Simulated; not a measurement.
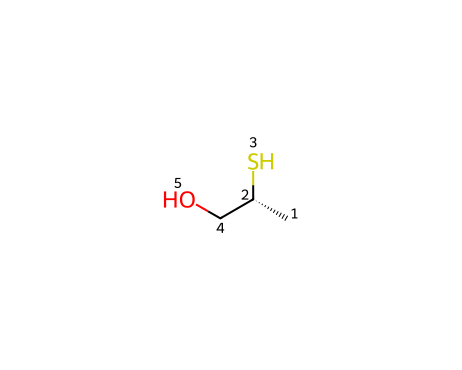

Skeletal drawing with numbered atoms; wedges and dashes mark any stereocentres. The configuration is that of a computed structure (PBE0-D4/def2-TZVP).

Question: Give the R/S and E/Z labels.

Answer: C2: R.

Question: Write the isomeric SMILES.

Answer: C[C@@H](S)CO

Cost: the PBE0-D4/def2-TZVP relaxation behind this (13 atoms in its input) needed 24 s (wall time) on 4 threads (processor not recorded). The program was a development build.
